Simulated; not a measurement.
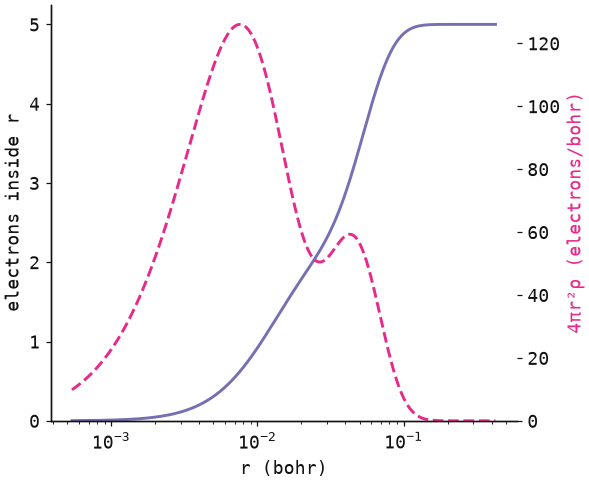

Np⁸⁸⁺ (Z = 93, 5 electrons); electrons: [He] 2s2 2p1. Computed with the in-house radial solver: scalar-relativistic Kohn-Sham, SCAN, spin-unpolarised, spherical densities, finite nucleus.

The plot shows the number of electrons inside radius r (solid) and the radial density 4πr²ρ (dashed).

Read the plot.

The count levels off at 5 electrons. Half of them lie within 0.0335 bohr, 90 % within 0.0749 bohr and 99 % within 0.113 bohr. The radial density has a minimum at 0.0267 bohr, where the count stands at 2.1; this parts the shells that the density resolves.

Timing: the run behind this needed 0.05 s (wall time) on one thread of Arm Neoverse V2. The host was shared, so the time is rough.
